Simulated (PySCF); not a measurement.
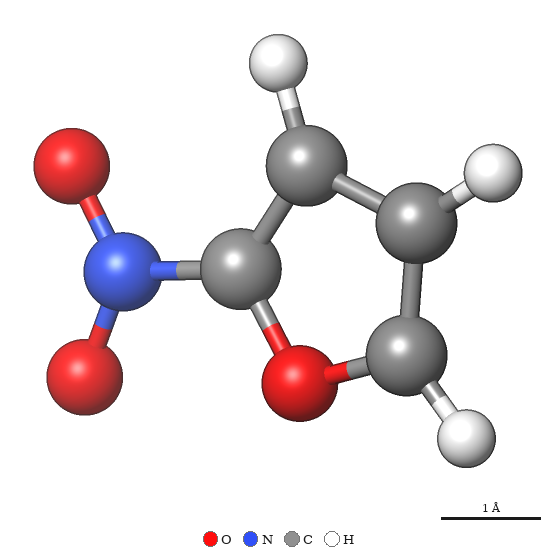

Rendered structure (ball-and-stick style). Every bond is drawn as one stick, whatever its order.

Computed geometry: PBE0-D3(BJ)/def2-SVP optimisation. No frequency run is at hand to confirm it as a minimum.

Identify the structure.

The molecule is C₄H₃NO₃. As SMILES it reads `O=[N+]([O-])c1ccco1`. Independent rings (smallest set): 1 of 5 members, 1 of them aromatic. The point group is Cs. All atoms lie on one plane. Coordination: 1 N trigonal planar; 4 C trigonal planar; 1 O bent.

The parts below concern this one geometry. Atoms keep their numbers from picture to picture.

### Ring current

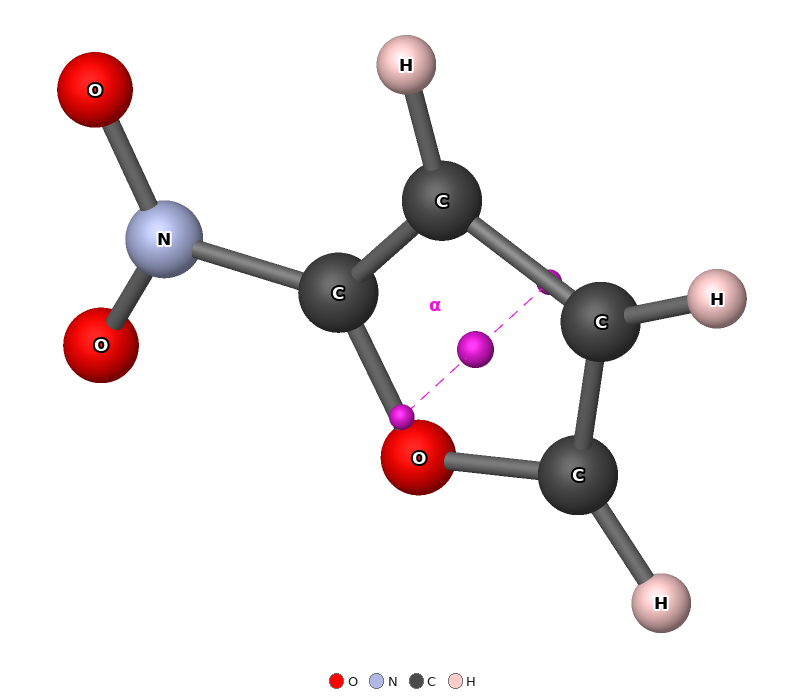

The small points mark where nucleus-independent chemical shifts (NICS) were computed: at the centre of each lettered ring and 1 Å above and below it. No frequency run is at hand to confirm it as a minimum. Level of theory: GIAO PBE0/6-31G NMR shielding, non-relativistic, gas phase (PySCF 2.14.0).

Give NICS(0), NICS(1) and the out-of-plane component NICS(1)zz for each ring (means of the two sides).

```
ring  members  NICS(0)  NICS(1)  NICS(1)zz
   α      C4O    −10.7    −10.0      −22.6
```

Values in ppm.

What do the values say about the ring currents?

Ring α: diatropic, as in an aromatic ring. NICS is one index among several.

### Dipole moment

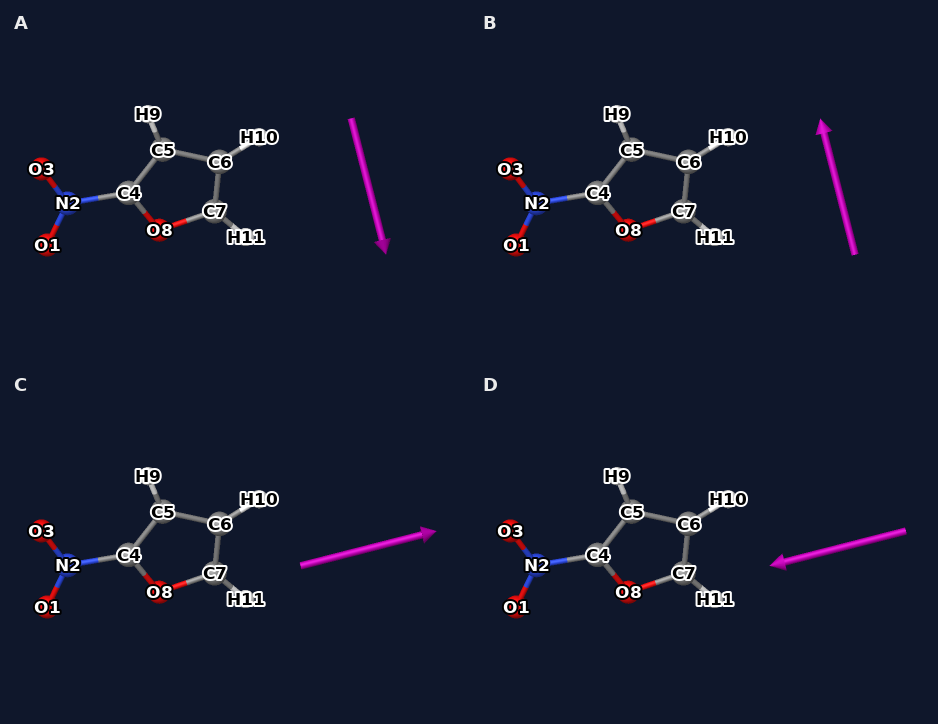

The same molecule four times, each with an arrow. No frequency run is at hand to confirm it as a minimum. Method: PBE0/pcSseg-1, gas phase (PySCF 2.14.0).

Which arrow points along the dipole moment, from the negative to the positive end?

C. The dipole moment is 5.02 D; it points from the side of O1 to the side of H10 (the outermost atoms at the two ends).

### NMR shielding

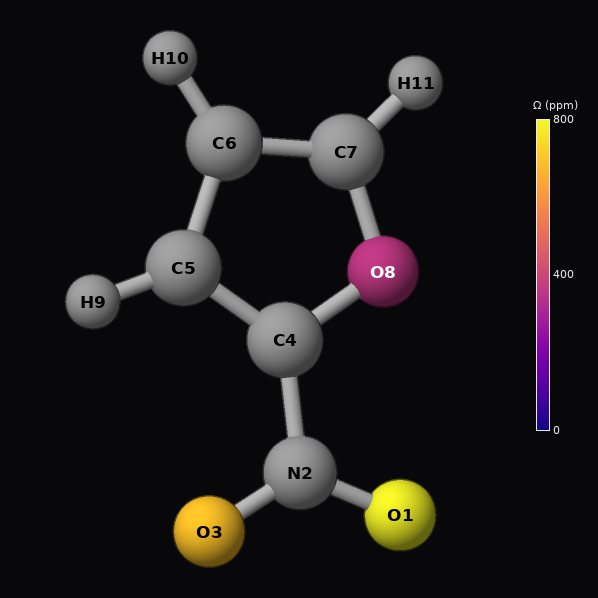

The O atoms are coloured by the span of their shielding tensor. No frequency run is at hand to confirm it as a minimum. Level of theory: GIAO PBE/pcSseg-1 NMR shielding, non-relativistic, gas phase (PySCF 2.14.0). Principal shieldings σ11 ≤ σ22 ≤ σ33, span Ω = σ33 − σ11, skew κ = 3(σiso − σ22)/Ω.

Which O atom has the most anisotropic shielding?

O1, with a span of 787 ppm.

Give the shielding tensors of the O atoms.

| atom | σ11 | σ22 | σ33 | σiso | Ω | κ |
| --- | --- | --- | --- | --- | --- | --- |
| O1 | −606.3 | −384.0 | 180.5 | −269.9 | 786.8 | 0.44 |
| O3 | −544.5 | −373.9 | 154.4 | −254.7 | 698.9 | 0.51 |
| O8 | −128.6 | −28.2 | 231.6 | 24.9 | 360.3 | 0.44 |

Shieldings and span in ppm.

Wall time of the runs with 11 atoms in the input: PBE0/6-31G NMR shielding, 11 s; PBE0/pcSseg-1 NMR shielding, 20 s; PBE/pcSseg-1 NMR shielding, 31 s; PBE0-D3(BJ)/def2-SVP geometry optimisation, 80 s. They ran on one thread of AMD EPYC 7R43. This isn't a like-for-like benchmark. The hosts were shared with other jobs, which can slow a run.
